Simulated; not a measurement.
# Predicting a coupling of 1 ML Cr on Ru(0001), fcc site, 1 substrate layers, relaxed from a short series in in-plane strain

How does one exchange coupling of 1 ML Cr on Ru(0001), fcc site, 1 substrate layers, relaxed follow strain? One row of the series is withheld as a test of the fit.

Method: PBE; plane-wave spin-polarised DFT, collinear, PAW, exchange couplings from one run's states; PAW set soft_1.

In doubt: couplings from runs with rigid moments are approximate, which bears on exchange couplings and what follows from them.

### 1. The structure

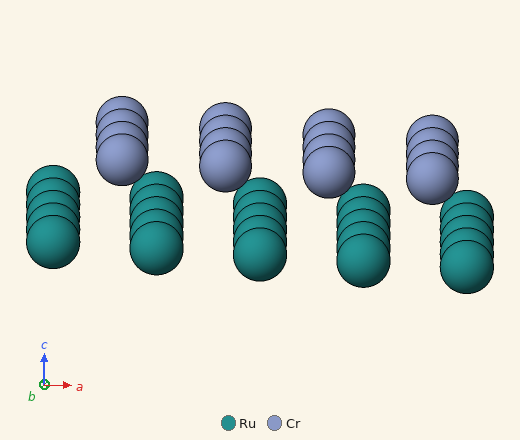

Start, viewed nearly edge on; ruthenium teal, chromium light blue. 4×2×1 cells are drawn. Some periodic images of atoms are drawn too.

The cell holds 4 atoms: 2 Ru and 2 Cr. Its edges and angles: a = 2.706 Å, b = 5.412 Å, c = 16.119 Å, α = 90.0°, β = 90.0°, γ = 120.0°. Relaxed from a cell built as: pseudomorphic film on a typed substrate lattice, hard-sphere layer spacings, unrelaxed, 14 A of vacuum. Vacuum lies along c.

As a file:

```cif
data_structure
_symmetry_space_group_name_H-M 'P 1'
_symmetry_Int_Tables_number 1
_cell_length_a 2.7058
_cell_length_b 5.4116
_cell_length_c 16.1194
_cell_angle_alpha 90.000
_cell_angle_beta 90.000
_cell_angle_gamma 120.000
_cell_volume 204.41
loop_
_atom_site_label
_atom_site_type_symbol
_atom_site_fract_x
_atom_site_fract_y
_atom_site_fract_z
_atom_site_occupancy
Ru1 Ru 0.00000 0.00000 0.44192 1
Ru2 Ru 0.00000 0.50000 0.44192 1
Cr3 Cr 0.66667 0.16667 0.55808 1
Cr4 Cr 0.66667 0.66667 0.55808 1
```

### 2. The reference run

input.yaml reads:

```yaml
crystal:
  lattice:
    - [2.70580027, 0.0, 0.0]
    - [-2.70580026, 4.68658354, 0.0]
    - [0.0, 0.0, 16.119366]
  atoms:
    - { symbol: Ru, position: [0.0, 0.0, 0.44191927] }
    - { symbol: Ru, position: [0.0, 0.5, 0.44191927] }
    - { symbol: Cr, position: [0.66666667, 0.166666665, 0.55808073], spin: 1.5 }
    - { symbol: Cr, position: [0.66666667, 0.666666665, 0.55808073], spin: -1.5 }
magnetization:
  spin_polarized: true
kpoints:
  mp_grid: { grid: [14, 7, 1] }
  band_path:
    path:
      - [0.0, 0.0, 0.0]
      - [-0.5, 0.5, 0.0]
      - [-0.5000000006, 6.0e-10, 0.0]
      - [-6.0e-10, -0.4999999994, 0.0]
      - [0.0, 0.0, 0.0]
    npoints: 11
hamiltonian:
  xc: pbe
  pseudopotentials: { kind: paw, paw: { folder: soft_1 } }
scf:
  occupations: { method: fermi_dirac, width: 0.05 }
  lower_state_search: "off"
output:
  write_bands: true
  eigenstates:
    nscf_kmesh: { grid: [24, 12, 1] }
    top_band: c45
    exchange_couplings: { magnetic: [{ species: Cr }], moments: rigid }
checkpoint:
  read: ground.run
```

Command:

```
> dft run input.yaml --threads 4 --pin off --max-ram 8192MiB --backend cpu --events-out ev --progress --plain --runs-dir out
```

Numbers of over 12 decimals in the logs are rounded to 6 here.

The program printed:

```text
[...]
k-point 0 ↑: bands = [... 26 lower, 0.9077, 1.0551, 1.2505, 2.0247, 2.4373, 2.7622, 2.8609, 3.3438, ... 4 higher]
  k-point 1 ↑: bands = [... 26 lower, 0.9416, 1.1219, 1.3755, 1.8426, 2.4175, 2.5375, 2.6561, 3.0610, ... 4 higher]
  k-point 2 ↑: bands = [... 26 lower, 1.0271, 1.0506, 1.2880, 1.5284, 2.0413, 2.1994, 2.3569, 2.8076, ... 4 higher]
  k-point 31 ↓: bands = [... 26 lower, 1.1615, 1.1794, 1.3305, 1.5781, 2.7243, 3.0197, 3.4692, 3.5158, ... 4 higher]
[key lines of the parts left out:]
SCF converged after 3 iterations
Magnetization: -0.0000 μB (30.0000 up, 30.0000 down)
Free energy (F): -18508.774983 eV
Fermi energy:    1.886224 eV
```

Elapsed: 86 s, on 4 threads of Arm Neoverse V2, shared host; peak memory 1.5 GiB; 5.7 min of CPU time.

The state is antiferromagnetic, the couplings are taken by the formula for rigid moments, and E = −Σ J_ij e_i·e_j over ordered pairs of unit vectors. The series follows the Cr–Cr pairs at 2.71 Å that are the strongest in this run (other pairs at that distance have -10.0 to -10.0 meV and are not followed). The other runs scale the plane of the sheet and the atoms with it by 1 + ε, without relaxing, and converge the same order anew.

### 3. The series

| strain ε (%) | J (meV) | mean-field temperature (K) | largest moment (μB) | cheapest rotation on the mesh | gap |
| --- | --- | --- | --- | --- | --- |
| -2 | -7.539 | 171 | 0.78 | negative | none |
| -1 | ? | ? | ? | ? | ? |
| 0 | -21.32 | 540 | 1.53 | not negative | none |
| +1 | -23.51 | 614 | 1.70 | not negative | none |
| +2 | -24.67 | 658 | 1.84 | not negative | none |
| +4 | -25.13 | 690 | 2.08 | not negative | none |

Not in the table, since the run failed, left the order or spin state, lacked empty bands or strained the cell another way: in-plane strain -4 %. The cheapest rotation is the lowest energy of a small turn of the moments; a negative one marks a state that is not the lowest by its couplings. Wanted: J at strain ε = -1 %.

### 4. The fit

J is a net of several terms, and no law is assured; as a first guess try a power of the distance, |J| ∝ d^(−n), a straight line of ln|J| against ln(1 + ε): ln|J| = a + b ln(1 + ε), with n = −b.

| x = ln(1 + ε) | y = ln\|J\| | x − x̄ | y − ȳ | fit |
| --- | --- | --- | --- | --- |
| -0.02020 | 2.020 | -0.0300 | -0.913 | 2.361 |
| 0 | 3.060 | -0.00975 | 0.126 | 2.747 |
| 0.009950 | 3.157 | 2.0e-4 | 0.224 | 2.937 |
| 0.01980 | 3.206 | 0.0100 | 0.272 | 3.125 |
| 0.03922 | 3.224 | 0.0295 | 0.291 | 3.496 |

With x̄ = 0.009754 and ȳ = 2.933, least squares gives b = Σ(x − x̄)(y − ȳ)/Σ(x − x̄)² = 19.10 and a = ȳ − b x̄ = 2.747. At x = -0.01005 the line gives y = 2.555, so J = -12.9 meV.

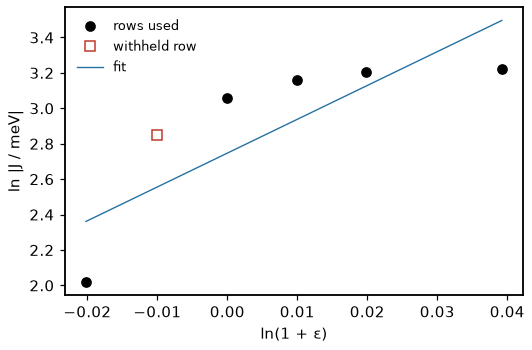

The straight-line fit, with the withheld run beside it.

### 5. What came out

```yaml
j_predicted_by_the_fit: -12.9 meV
j_of_the_withheld_run: -17.2 meV
mean_field_temperature_of_the_withheld_run: 412 K
largest_moment_of_the_withheld_run: 1.29 μB
its_cheapest_rotation_and_gap: negative, none
```

In words: The fit predicts -12.9 meV, and the withheld run gave -17.2 meV: a miss of 25 %. The line holds the rows used within 41 % of J, so this law does not describe the series. No exponent is read from so poor a fit. In 6 of the 6 runs the program gave no Tyablikov temperature (state not lowest and low dimensional). Where the cheapest rotation is negative the state is not the lowest by its own couplings, or nearly so, and the mean-field temperature can be that of another order; the fit is made on J alone. At constrained moments the reference run gives -20.9 meV for these pairs.

To bear in mind: Computed site moments are counted inside spheres whose size follows the cell. Couplings at rigid moments can miss size and sign. Atoms were strained with the cell and not relaxed. Temperatures are mean-field values for classical spins, which lie above the model's own transition. Against total energies, removing the moments altogether costs 33 meV a magnetic atom in free energy at this smearing and 37 meV at zero width, no more than the order of the 70 meV that disordering costs in the model, so a model of fixed moments is doubtful. The program's own search for lower states was off in the run that this rests on.

[Logs and program files are shortened in this print: banners, set-up blocks, solver, clock and traceback lines can be left out without a mark of their own.]

[Logs are printed without paths, hosts, clocks, repeated set-up lines and the standing remarks that a program may print on its own settings, such as how far it seeks lower states.]

[Hosts, paths, dates, database ids (printed as entryN), source tags and the programs' standing remarks are cut or masked in the printed files.]

[Where a cell is said to come from a database of computed structures, the database is the Materials Project.]
